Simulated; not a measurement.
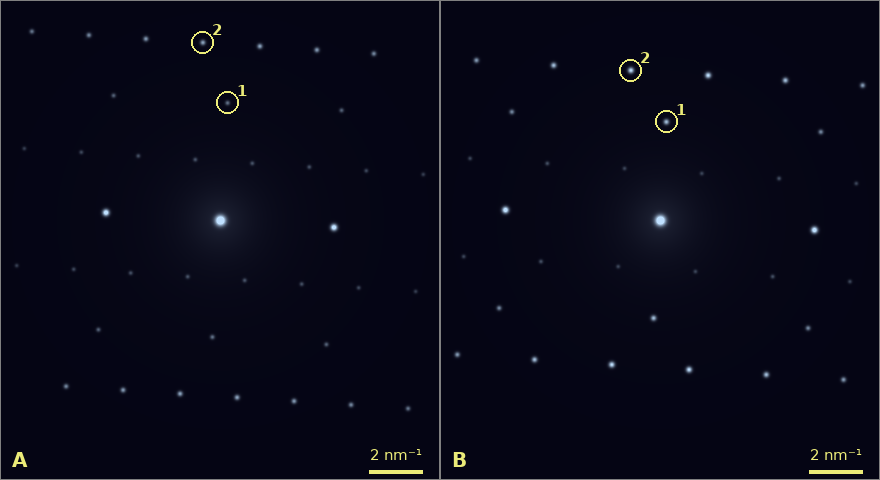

Kinematic electron diffraction patterns (120 kV, B = 0.5 Å², same scale) along [001] of the run's own cell, for the start and the end of one relaxation of Si2As with the program, DFT PBE, scalar-relativistic, plane waves, PAW. k mesh 10×10×10. The start is a generated model structure, and the relaxation ends in the nearest stationary point of its symmetry, not necessarily the ground state. Spot 1 is -1 1 0 and spot 2 is -2 1 0 in both.

Start structure:

```yaml
crystal:
  lattice:
    - [0.00000, 3.90100, 4.63241]
    - [2.76428, 0.00000, 4.63241]
    - [2.76428, 3.90100, 0.00000]
  atoms:
    - { symbol: Si, position: [0.08987, 0.41013, 0.08987] }
    - { symbol: Si, position: [0.41013, 0.08987, 0.41013] }
    - { symbol: Si, position: [0.16013, 0.83987, 0.16013] }
    - { symbol: Si, position: [0.83987, 0.16013, 0.83987] }
    - { symbol: As, position: [0.75000, 0.75000, 0.75000] }
    - { symbol: As, position: [0.50000, 0.50000, 0.50000] }
```

Q: Which pattern belongs to the start structure, and which to the relaxed one?

A: A is the start: its cell gives d(1) = 2.255 Å, d(2) = 1.484 Å and an angle of 9.2°. B is the relaxed structure, with d(1) = 2.691 Å (+19.3 %), d(2) = 1.735 Å (+16.9 %) and 14.7°.

Q: Name reflections whose intensity changes strongly on relaxation.

A: 1 -1 0 goes from 4.1 to 26 % of the strongest spot; 2 -1 0 goes from 16 to 47 % of the strongest spot; 1 3 0 goes from 2.5 to 8.1 % of the strongest spot.

Q: Summarise the relaxation behind the change.

A: The volume changed by +2.1 % to 17.00 Å³ an atom; with the mean shift removed, the atoms moved by up to 0.14 Å relative to the cell; the space group went from Fddd (No. 70) to I4_1/amd (No. 141); the free energy fell by 300 meV an atom. Relaxed cell: a = 5.544 Å, b = 4.834 Å, c = 5.544 Å, α = 64.15°, β = 51.70°, γ = 64.15°.

Time and hardware: the PBE cell relaxation behind this (6 atoms in its input) took 10 min (wall time) on one thread of Arm Neoverse V1, with a peak memory of 0.65 GiB. The command was `dft run input.yaml --threads 1 --pin off --max-ram 2560MiB --backend cpu --events-out ev --progress --plain --runs-dir out`. The host was shared with other jobs. The program was a development build.
